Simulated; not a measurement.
# Molecular dynamics, with input and output: C4H9Cl3Ge (part 2 of 4)

C4H9Cl3Ge, SMILES C[C](C)(C)[Ge]([Cl])([Cl])[Cl]; RKS BLYP-d3bjatm/def2-SVP. The geometry comes from this level: PBE0-D4/def2-TZVP.

Geometry of the input (Å):
```
C  1.3922  0.7637  0.1641
C  0.1168  -0.0695  0.1520
C  0.4218  -1.5341  -0.1360
C  -0.6503  0.0838  1.4593
Ge -1.0285  0.6042  -1.3007
Cl -1.5433  2.6651  -1.0156
Cl -0.0630  0.4543  -3.2084
Cl -2.8659  -0.4908  -1.4370
H  2.0452  0.4055  0.9672
H  1.1868  1.8206  0.3489
H  1.9432  0.6791  -0.7754
H  -0.4862  -2.1408  -0.1675
H  1.0598  -1.9296  0.6617
H  0.9540  -1.6613  -1.0815
H  -0.0299  -0.2859  2.2828
H  -1.5783  -0.4926  1.4572
H  -0.8937  1.1279  1.6689
```

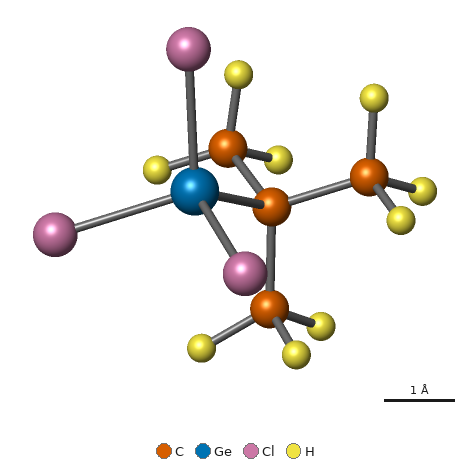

Fig. 1: The geometry at step 9 of the log (ball-and-stick view, seen at a tilt).

### Trajectory as extended XYZ, continued
```
17
Properties=species:S:1:pos:R:3:forces:R:3 step=1 time_fs=0.5 energy=-98362.47327 temperature=691.0
C     1.3897    0.7623    0.1661    0.3905   0.3594  -0.3734
C     0.1173   -0.0708    0.1501   -0.0694  -0.0626   0.0247
C     0.4187   -1.5379   -0.1407   -0.2985   0.3564   0.1527
C    -0.6525    0.0858    1.4523   -0.2492  -0.2120   0.2494
Ge   -1.0265    0.6022   -1.3000    0.0888   0.0655   0.1220
Cl   -1.5452    2.6698   -1.0135   -0.1370   0.7005   0.1542
Cl   -0.0635    0.4533   -3.2100    0.4297  -0.0857  -0.7093
Cl   -2.8647   -0.4911   -1.4357   -0.7089  -0.4754   0.0007
H     2.0469    0.4229    0.9778    0.2595  -0.2062   0.2918
H     1.1841    1.8295    0.3575   -0.0557   0.1574  -0.0724
H     1.9574    0.6754   -0.7863   -0.0758   0.0513   0.1078
H    -0.4853   -2.1447   -0.1682   -0.4836  -0.3404  -0.0711
H     1.0536   -1.9107    0.6518    0.5472  -0.4409   0.7249
H     0.9607   -1.6519   -1.0657    0.4178  -0.1662  -0.9170
H    -0.0306   -0.2659    2.2863    0.2102  -0.2172   0.3221
H    -1.5991   -0.4759    1.4692   -0.1403  -0.2215  -0.0673
H    -0.9007    1.1218    1.6663   -0.1253   0.7378   0.0603
17
Properties=species:S:1:pos:R:3:forces:R:3 step=2 time_fs=1.0 energy=-98362.41813 temperature=663.1
C     1.3872    0.7610    0.1681    0.7527   0.6628  -0.6223
C     0.1177   -0.0722    0.1482   -0.1696  -0.1016   0.0065
C     0.4157   -1.5416   -0.1454   -0.5681   0.6721   0.3160
C    -0.6548    0.0878    1.4453   -0.4625  -0.4009   0.5297
Ge   -1.0245    0.6003   -1.2992    0.0398   0.2083   0.0679
Cl   -1.5472    2.6744   -1.0115   -0.1074   0.5847   0.1369
Cl   -0.0639    0.4522   -3.2117    0.4198  -0.0834  -0.6909
Cl   -2.8635   -0.4914   -1.4344   -0.7072  -0.4758   0.0014
H     2.0492    0.4398    0.9890    0.1662  -0.2499   0.1787
H     1.1813    1.8387    0.3659   -0.0241  -0.1703  -0.2080
H     1.9715    0.6719   -0.7970   -0.3706   0.1139   0.5856
H    -0.4857   -2.1494   -0.1690   -0.5042  -0.3685  -0.1051
H     1.0487   -1.8927    0.6435    0.7557  -0.6368   1.0413
H     0.9683   -1.6428   -1.0522    0.5800  -0.2492  -1.3189
H    -0.0309   -0.2465    2.2904    0.1266  -0.2529   0.2066
H    -1.6203   -0.4598    1.4811    0.1794  -0.1861  -0.1401
H    -0.9079    1.1174    1.6638   -0.1066   0.9336   0.0148
17
Properties=species:S:1:pos:R:3:forces:R:3 step=3 time_fs=1.5 energy=-98362.34105 temperature=624.0
C     1.3849    0.7598    0.1699    1.0871   0.9297  -0.7670
C     0.1181   -0.0735    0.1463   -0.2624  -0.1363  -0.0083
C     0.4125   -1.5452   -0.1500   -0.7528   0.8910   0.4455
C    -0.6572    0.0897    1.4385   -0.6697  -0.5148   0.8465
Ge   -1.0225    0.5984   -1.2985   -0.0107   0.3475   0.0106
Cl   -1.5492    2.6791   -1.0095   -0.0781   0.4721   0.1200
Cl   -0.0644    0.4511   -3.2135    0.4095  -0.0807  -0.6714
Cl   -2.8623   -0.4917   -1.4332   -0.7046  -0.4754   0.0019
H     2.0518    0.4561    1.0007    0.0550  -0.2849   0.0426
H     1.1784    1.8476    0.3737    0.0013  -0.4616  -0.3327
H     1.9846    0.6687   -0.8063   -0.6165   0.1657   0.9710
H    -0.4873   -2.1550   -0.1702   -0.4802  -0.3686  -0.1361
H     1.0456   -1.8764    0.6378    0.8926  -0.7836   1.2666
H     0.9774   -1.6344   -1.0418    0.6844  -0.3144  -1.5993
H    -0.0308   -0.2277    2.2951    0.0293  -0.2790   0.0702
H    -1.6411   -0.4441    1.4926    0.4892  -0.1572  -0.2171
H    -0.9154    1.1153    1.6614   -0.0734   1.0505  -0.0431
17
Properties=species:S:1:pos:R:3:forces:R:3 step=4 time_fs=2.0 energy=-98362.26002 temperature=582.6
C     1.3828    0.7587    0.1716    1.3802   1.1491  -0.8197
C     0.1184   -0.0749    0.1445   -0.3457  -0.1667  -0.0185
C     0.4091   -1.5486   -0.1545   -0.7931   1.0044   0.5365
C    -0.6597    0.0915    1.4318   -0.8608  -0.5323   1.1854
Ge   -1.0205    0.5964   -1.2977   -0.0626   0.4828  -0.0495
Cl   -1.5512    2.6839   -1.0074   -0.0493   0.3628   0.1033
Cl   -0.0647    0.4501   -3.2153    0.3988  -0.0776  -0.6509
Cl   -2.8612   -0.4921   -1.4319   -0.7010  -0.4744   0.0025
H     2.0546    0.4717    1.0125   -0.0649  -0.3153  -0.1043
H     1.1755    1.8553    0.3808    0.0185  -0.7010  -0.4419
H     1.9963    0.6659   -0.8133   -0.8082   0.2061   1.2595
H    -0.4900   -2.1615   -0.1716   -0.4146  -0.3411  -0.1636
H     1.0446   -1.8618    0.6351    0.9310  -0.8724   1.3636
H     0.9881   -1.6267   -1.0352    0.7000  -0.3612  -1.7171
H    -0.0307   -0.2095    2.2999   -0.0730  -0.2993  -0.0757
H    -1.6606   -0.4288    1.5035    0.7681  -0.1424  -0.2953
H    -0.9231    1.1157    1.6588   -0.0234   1.0783  -0.1142
17
Properties=species:S:1:pos:R:3:forces:R:3 step=6 time_fs=3.0 energy=-98362.13404 temperature=517.8
C     1.3794    0.7574    0.1744    1.8045   1.4253  -0.7241
C     0.1189   -0.0778    0.1407   -0.4767  -0.2157  -0.0202
C     0.4020   -1.5548   -0.1633   -0.3479   0.9588   0.6209
C    -0.6652    0.0948    1.4192   -1.1666  -0.2744   1.8579
Ge   -1.0166    0.5926   -1.2962   -0.1702   0.7398  -0.1761
Cl   -1.5552    2.6935   -1.0033    0.0072   0.1551   0.0710
Cl   -0.0654    0.4480   -3.2190    0.3770  -0.0700  -0.6073
Cl   -2.8592   -0.4929   -1.4293   -0.6918  -0.4704   0.0034
H     2.0595    0.5006    1.0350   -0.2931  -0.3753  -0.3819
H     1.1699    1.8652    0.3917    0.0254  -0.9941  -0.6044
H     2.0136    0.6617   -0.8177   -1.0290   0.2544   1.5618
H    -0.4981   -2.1769   -0.1757   -0.1894  -0.2171  -0.2063
H     1.0493   -1.8392    0.6393    0.6887  -0.8892   1.1335
H     1.0143   -1.6140   -1.0342    0.4217  -0.4127  -1.4461
H    -0.0312   -0.1754    2.3087   -0.2611  -0.3331  -0.3518
H    -1.6937   -0.3993    1.5232    1.1794  -0.1664  -0.4429
H    -0.9385    1.1241    1.6527    0.1220   0.8849  -0.2872
17
Properties=species:S:1:pos:R:3:forces:R:3 step=7 time_fs=3.5 energy=-98362.09438 temperature=497.3
C     1.3783    0.7571    0.1756    1.9209   1.4778  -0.6086
C     0.1189   -0.0793    0.1388   -0.5219  -0.2350  -0.0098
C     0.3982   -1.5576   -0.1674    0.0905   0.8481   0.6358
C    -0.6684    0.0963    1.4134   -1.2685  -0.0296   2.1537
Ge   -1.0146    0.5908   -1.2955   -0.2251   0.8605  -0.2416
Cl   -1.5571    2.6983   -1.0012    0.0348   0.0570   0.0553
Cl   -0.0657    0.4469   -3.2209    0.3660  -0.0655  -0.5846
Cl   -2.8582   -0.4934   -1.4280   -0.6864  -0.4675   0.0039
H     2.0610    0.5138    1.0450   -0.3858  -0.4081  -0.4925
H     1.1672    1.8668    0.3950    0.0151  -1.0423  -0.6553
H     2.0186    0.6606   -0.8144   -1.0605   0.2634   1.5862
H    -0.5030   -2.1854   -0.1785   -0.0505  -0.1313  -0.2212
H     1.0542   -1.8310    0.6457    0.4437  -0.8424   0.8481
H     1.0291   -1.6091   -1.0392    0.1569  -0.4268  -1.1209
H    -0.0323   -0.1595    2.3120   -0.3344  -0.3500  -0.4633
H    -1.7062   -0.3851    1.5315    1.2970  -0.2054  -0.5060
H    -0.9459    1.1316    1.6488    0.2082   0.6972  -0.3791
17
Properties=species:S:1:pos:R:3:forces:R:3 step=8 time_fs=4.0 energy=-98362.06542 temperature=482.2
C     1.3775    0.7572    0.1767    1.9648   1.4722  -0.4611
C     0.1189   -0.0809    0.1369   -0.5529  -0.2510   0.0089
C     0.3945   -1.5603   -0.1715    0.5984   0.7140   0.6472
C    -0.6717    0.0978    1.4081   -1.3273   0.2612   2.3994
Ge   -1.0126    0.5889   -1.2947   -0.2803   0.9753  -0.3077
Cl   -1.5591    2.7031   -0.9992    0.0619  -0.0374   0.0400
Cl   -0.0660    0.4458   -3.2229    0.3551  -0.0606  -0.5614
Cl   -2.8573   -0.4939   -1.4267   -0.6805  -0.4640   0.0045
H     2.0616    0.5260    1.0539   -0.4567  -0.4430  -0.5746
H     1.1645    1.8659    0.3967   -0.0040  -1.0243  -0.6854
H     2.0211    0.6600   -0.8074   -1.0390   0.2625   1.5292
H    -0.5081   -2.1942   -0.1818    0.0916  -0.0382  -0.2318
H     1.0603   -1.8249    0.6542    0.1599  -0.7796   0.5032
H     1.0443   -1.6053   -1.0469   -0.1486  -0.4375  -0.7381
H    -0.0341   -0.1444    2.3142   -0.3880  -0.3679  -0.5477
H    -1.7156   -0.3713    1.5386    1.3511  -0.2608  -0.5584
H    -0.9527    1.1408    1.6439    0.2946   0.4790  -0.4660
17
Properties=species:S:1:pos:R:3:forces:R:3 step=9 time_fs=4.5 energy=-98362.04251 temperature=470.3
C     1.3772    0.7575    0.1777    1.9302   1.4083  -0.2841
C     0.1188   -0.0825    0.1350   -0.5700  -0.2635   0.0361
C     0.3910   -1.5628   -0.1754    1.1150   0.5769   0.6617
C    -0.6754    0.0994    1.4032   -1.3364   0.5742   2.5810
Ge   -1.0106    0.5871   -1.2940   -0.3353   1.0839  -0.3742
Cl   -1.5611    2.7079   -0.9971    0.0886  -0.1278   0.0251
Cl   -0.0662    0.4447   -3.2249    0.3441  -0.0554  -0.5378
Cl   -2.8565   -0.4944   -1.4255   -0.6742  -0.4600   0.0050
H     2.0611    0.5371    1.0613   -0.5026  -0.4793  -0.6238
H     1.1618    1.8625    0.3968   -0.0319  -0.9404  -0.6945
H     2.0211    0.6601   -0.7966   -0.9618   0.2513   1.3892
H    -0.5129   -2.2031   -0.1857    0.2272   0.0563  -0.2382
H     1.0667   -1.8207    0.6638   -0.1287  -0.7130   0.1424
H     1.0592   -1.6024   -1.0563   -0.4593  -0.4462  -0.3477
H    -0.0370   -0.1303    2.3151   -0.4194  -0.3869  -0.6004
H    -1.7218   -0.3582    1.5444    1.3397  -0.3310  -0.5980
H    -0.9588    1.1512    1.6379    0.3746   0.2527  -0.5420
17
Properties=species:S:1:pos:R:3:forces:R:3 step=10 time_fs=5.0 energy=-98362.02261 temperature=460.1
C     1.3772    0.7582    0.1786    1.8116   1.2872  -0.0750
C     0.1185   -0.0841    0.1331   -0.5739  -0.2722   0.0716
C     0.3876   -1.5651   -0.1792    1.5920   0.4501   0.6818
C    -0.6793    0.1011    1.3989   -1.2897   0.8898   2.6881
Ge   -1.0087    0.5854   -1.2933   -0.3898   1.1858  -0.4405
Cl   -1.5631    2.7127   -0.9950    0.1149  -0.2145   0.0108
Cl   -0.0665    0.4436   -3.2269    0.3332  -0.0500  -0.5139
Cl   -2.8557   -0.4949   -1.4242   -0.6675  -0.4554   0.0056
H     2.0594    0.5471    1.0673   -0.5218  -0.5158  -0.6376
H     1.1590    1.8568    0.3953   -0.0687  -0.7920  -0.6829
H     2.0188    0.6608   -0.7826   -0.8249   0.2290   1.1622
H    -0.5171   -2.2119   -0.1901    0.3482   0.1466  -0.2407
H     1.0729   -1.8181    0.6738   -0.3951  -0.6507  -0.1996
H     1.0729   -1.6007   -1.0666   -0.7461  -0.4526   0.0132
H    -0.0408   -0.1170    2.3145   -0.4269  -0.4067  -0.6181
H    -1.7248   -0.3459    1.5488    1.2618  -0.4151  -0.6229
H    -0.9641    1.1621    1.6306    0.4426   0.0365  -0.6021
17
Properties=species:S:1:pos:R:3:forces:R:3 step=11 time_fs=5.5 energy=-98362.00404 temperature=450.5
C     1.3776    0.7591    0.1795    1.6048   1.1118   0.1709
C     0.1182   -0.0859    0.1313   -0.5658  -0.2765   0.1147
C     0.3846   -1.5674   -0.1829    1.9989   0.3409   0.7071
C    -0.6835    0.1030    1.3951   -1.1830   1.1933   2.7142
Ge   -1.0067    0.5836   -1.2926   -0.4435   1.2809  -0.5064
Cl   -1.5651    2.7174   -0.9929    0.1406  -0.2973  -0.0029
Cl   -0.0667    0.4425   -3.2290    0.3224  -0.0444  -0.4897
Cl   -2.8549   -0.4955   -1.4229   -0.6602  -0.4502   0.0062
H     2.0564    0.5558    1.0718   -0.5138  -0.5509  -0.6149
H     1.1561    1.8493    0.3921   -0.1144  -0.5822  -0.6514
H     2.0145    0.6621   -0.7658   -0.6240   0.1946   0.8439
H    -0.5206   -2.2204   -0.1951    0.4480   0.2278  -0.2396
H     1.0780   -1.8171    0.6833   -0.6217  -0.5965  -0.4998
H     1.0849   -1.6000   -1.0768   -0.9897  -0.4557   0.3219
H    -0.0456   -0.1048    2.3124   -0.4098  -0.4269  -0.5990
H    -1.7247   -0.3346    1.5516    1.1168  -0.5120  -0.6318
H    -0.9683    1.1732    1.6219    0.4943  -0.1564  -0.6433
17
Properties=species:S:1:pos:R:3:forces:R:3 step=12 time_fs=6.0 energy=-98361.98553 temperature=441.0
C     1.3783    0.7602    0.1805    1.3092   0.8884   0.4569
C     0.1177   -0.0876    0.1294   -0.5470  -0.2763   0.1643
C     0.3820   -1.5696   -0.1864    2.3207   0.2526   0.7361
C    -0.6879    0.1051    1.3919   -1.0153   1.4748   2.6569
Ge   -1.0048    0.5819   -1.2919   -0.4962   1.3691  -0.5716
Cl   -1.5670    2.7222   -0.9909    0.1659  -0.3765  -0.0159
Cl   -0.0669    0.4414   -3.2311    0.3116  -0.0388  -0.4652
Cl   -2.8542   -0.4961   -1.4216   -0.6525  -0.4445   0.0068
H     2.0522    0.5632    1.0747   -0.4793  -0.5833  -0.5562
H     1.1529    1.8404    0.3874   -0.1683  -0.3175  -0.6018
H     2.0088    0.6638   -0.7469   -0.3576   0.1473   0.4338
H    -0.5229   -2.2283   -0.2007    0.5218   0.2962  -0.2351
H     1.0817   -1.8176    0.6916   -0.7994  -0.5518  -0.7452
H     1.0945   -1.6004   -1.0862   -1.1792  -0.4547   0.5672
H    -0.0514   -0.0935    2.3090   -0.3681  -0.4472  -0.5429
H    -1.7220   -0.3245    1.5530    0.9065  -0.6205  -0.6241
H    -0.9713    1.1838    1.6116    0.5272  -0.3173  -0.6640
17
Properties=species:S:1:pos:R:3:forces:R:3 step=13 time_fs=6.5 energy=-98361.96586 temperature=430.9
C     1.3793    0.7615    0.1815    0.9312   0.6282   0.7787
C     0.1171   -0.0894    0.1276   -0.5187  -0.2716   0.2189
C     0.3798   -1.5718   -0.1897    2.5533   0.1859   0.7669
C    -0.6925    0.1075    1.3891   -0.7899   1.7270   2.5181
Ge   -1.0029    0.5803   -1.2912   -0.5478   1.4502  -0.6359
Cl   -1.5690    2.7269   -0.9888    0.1906  -0.4522  -0.0282
Cl   -0.0670    0.4403   -3.2332    0.3008  -0.0332  -0.4405
Cl   -2.8535   -0.4968   -1.4203   -0.6442  -0.4381   0.0074
H     2.0469    0.5692    1.0764   -0.4200  -0.6113  -0.4630
H     1.1493    1.8307    0.3812   -0.2288  -0.0098  -0.5368
H     2.0022    0.6658   -0.7270   -0.0308   0.0876  -0.0586
H    -0.5240   -2.2355   -0.2069    0.5663   0.3490  -0.2276
H     1.0835   -1.8193    0.6982   -0.9251  -0.5162  -0.9305
H     1.1013   -1.6019   -1.0943   -1.3102  -0.4488   0.7456
H    -0.0581   -0.0833    2.3042   -0.3028  -0.4669  -0.4506
H    -1.7171   -0.3159    1.5528    0.6363  -0.7384  -0.6001
H    -0.9730    1.1937    1.5998    0.5399  -0.4412  -0.6637
17
Properties=species:S:1:pos:R:3:forces:R:3 step=14 time_fs=7.0 energy=-98361.94486 temperature=420.2
C     1.3805    0.7629    0.1827    0.4888   0.3475   1.1178
C     0.1164   -0.0913    0.1258   -0.4820  -0.2628   0.2767
C     0.3782   -1.5739   -0.1929    2.6979   0.1408   0.7984
C    -0.6972    0.1103    1.3869   -0.5166   1.9430   2.3043
Ge   -1.0010    0.5787   -1.2906   -0.5981   1.5244  -0.6992
Cl   -1.5709    2.7316   -0.9867    0.2147  -0.5244  -0.0397
Cl   -0.0672    0.4392   -3.2354    0.2899  -0.0278  -0.4155
Cl   -2.8528   -0.4974   -1.4190   -0.6353  -0.4312   0.0078
H     2.0405    0.5738    1.0769   -0.3388  -0.6335  -0.3388
H     1.1451    1.8210    0.3737   -0.2923   0.3215  -0.4612
H     1.9955    0.6681   -0.7073    0.3389   0.0179  -0.6062
H    -0.5238   -2.2418   -0.2136    0.5795   0.3842  -0.2174
H     1.0831   -1.8223    0.7025   -0.9987  -0.4892  -1.0547
H     1.1050   -1.6045   -1.1006   -1.3815  -0.4376   0.8575
H    -0.0655   -0.0743    2.2983   -0.2162  -0.4855  -0.3253
H    -1.7107   -0.3091    1.5512    0.3179  -0.8617  -0.5616
H    -0.9735    1.2026    1.5863    0.5319  -0.5258  -0.6429
17
Properties=species:S:1:pos:R:3:forces:R:3 step=16 time_fs=8.0 energy=-98361.91349 temperature=404.6
C     1.3830    0.7659    0.1858   -0.4390  -0.1856   1.6737
C     0.1148   -0.0952    0.1225   -0.3859  -0.2351   0.3956
C     0.3765   -1.5781   -0.1989    2.7312   0.1136   0.8628
C    -0.7070    0.1170    1.3838    0.0933   2.2284   1.7041
Ge   -0.9972    0.5757   -1.2894   -0.6948   1.6525  -0.8231
Cl   -1.5747    2.7409   -0.9826    0.2613  -0.6593  -0.0602
Cl   -0.0674    0.4370   -3.2398    0.2678  -0.0177  -0.3646
Cl   -2.8517   -0.4989   -1.4165   -0.6155  -0.4153   0.0080
H     2.0256    0.5783    1.0759   -0.1281  -0.6545  -0.0199
H     1.1346    1.8046    0.3557   -0.4028   0.9393  -0.3020
H     1.9854    0.6726   -0.6734    1.0565  -0.1261  -1.6456
H    -0.5192   -2.2518   -0.2285    0.5109   0.3995  -0.1904
H     1.0750   -1.8318    0.7033   -0.9955  -0.4589  -1.1215
H     1.1023   -1.6128   -1.1070   -1.3457  -0.3988   0.8855
H    -0.0817   -0.0596    2.2846    0.0037  -0.5155   0.0001
H    -1.6964   -0.3019    1.5441   -0.3726  -1.0925  -0.4572
H    -0.9706    1.2164    1.5549    0.4552  -0.5737  -0.5453
17
Properties=species:S:1:pos:R:3:forces:R:3 step=17 time_fs=8.5 energy=-98361.91924 temperature=408.0
C     1.3842    0.7673    0.1879   -0.8186  -0.3880   1.7665
C     0.1138   -0.0973    0.1209   -0.3269  -0.2180   0.4539
C     0.3765   -1.5802   -0.2016    2.6197   0.1313   0.8969
C    -0.7119    0.1211    1.3829    0.3706   2.2697   1.3566
Ge   -0.9954    0.5742   -1.2888   -0.7414   1.7068  -0.8837
Cl   -1.5766    2.7455   -0.9805    0.2837  -0.7224  -0.0694
Cl   -0.0675    0.4359   -3.2421    0.2563  -0.0132  -0.3387
Cl   -2.8512   -0.4996   -1.4152   -0.6045  -0.4064   0.0076
H     2.0176    0.5782    1.0752   -0.0110  -0.6505   0.1568
H     1.1279    1.7995    0.3455   -0.4316   1.1563  -0.2310
H     1.9838    0.6745   -0.6618    1.2969  -0.1817  -1.9836
H    -0.5150   -2.2553   -0.2366    0.4311   0.3805  -0.1743
H     1.0673   -1.8382    0.6998   -0.9207  -0.4564  -1.0642
H     1.0961   -1.6184   -1.1070   -1.2385  -0.3720   0.8012
H    -0.0899   -0.0542    2.2776    0.1230  -0.5242   0.1807
H    -1.6902   -0.3021    1.5389   -0.6767  -1.1747  -0.4034
H    -0.9675    1.2213    1.5372    0.3886  -0.5372  -0.4719
```

Timing: the run behind this (17 atoms in its input) took 2 min of wall time on one NVIDIA H100 GPU, with 4 threads of AMD EPYC 7R13. Command: `dft run in.yaml --threads 4 --pin off --events-out ev --progress --plain --max-ram 66560MiB --backend cuda --devices 0, --max-vram 37GiB`. The host and GPU were shared with other jobs. The program was a development build.
